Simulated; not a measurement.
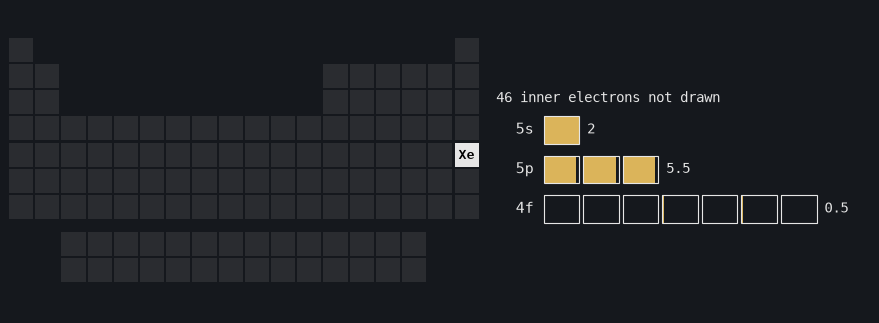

Left, the place of xenon in the periodic table; right, the outer shells as the input fills them: a box for each of the 2l + 1 orbitals, shaded by the share of the shell that is filled, with the electron count at the right.

**Atomic calculation, with input and output: Xe**

- system: Xe, configuration [Kr] 4d10 5s2 5p5.5 4f0.5.
- method: non-relativistic Kohn-Sham, BLYP, spin-polarised, spherical densities, point nucleus (a radial solver)

The input:
```
Z 54
configuration [Kr] 4d10 5s2 5p5.5 4f0.5
relativity non-relativistic
functional b88,lyp
spin polarised
nucleus point
```

Energies in input and log are in hartree, lengths in bohr.

Hardware: 1 CPU thread, shared host.

The program's output:
```
1s      1   1.0000       -1210.26559433
2s      1   1.0000        -183.65095685
2p      1   3.0000        -172.84401728
3s      1   1.0000         -37.60318391
3p      1   3.0000         -33.03054798
3d      1   5.0000         -24.52218222
4s      1   1.0000          -6.83986982
4p      1   3.0000          -5.21705161
4d      1   5.0000          -2.43074869
5s      1   1.0000          -0.80556935
5p      1   3.0000          -0.43568815
4f      1   0.5000          -0.00880134
1s      2   1.0000       -1210.26490910
2s      2   1.0000        -183.65062008
2p      2   3.0000        -172.84342602
3s      2   1.0000         -37.60258014
3p      2   3.0000         -33.02985281
3d      2   5.0000         -24.52151846
4s      2   1.0000          -6.83847096
4p      2   3.0000          -5.21559373
4d      2   5.0000          -2.42878639
5s      2   1.0000          -0.79440409
5p      2   2.5000          -0.42487467
4f      2   0.0000          -0.03374195
Etot -7234.682771986946
Ekin 7232.398437592764
Encl -17158.383899398807
Eh 2872.943817587373
Exc -181.64112776827736
err 0.0006208372492781699
it 170
```

What the run reported:

| quantity | value |
| --- | --- |
| outcome | not converged |
| total energy | −7234.6828 hartree |
| kinetic energy | 7232.3984 hartree |
| electron–nucleus energy | −17158.3839 hartree |
| Hartree energy | 2872.9438 hartree |
| exchange–correlation energy | −181.641128 hartree |
| SCF iterations | 170 |
| wall time | 2.4 s |

What went wrong:

The run did not meet its convergence test in 170 iterations, so its last values are not results.
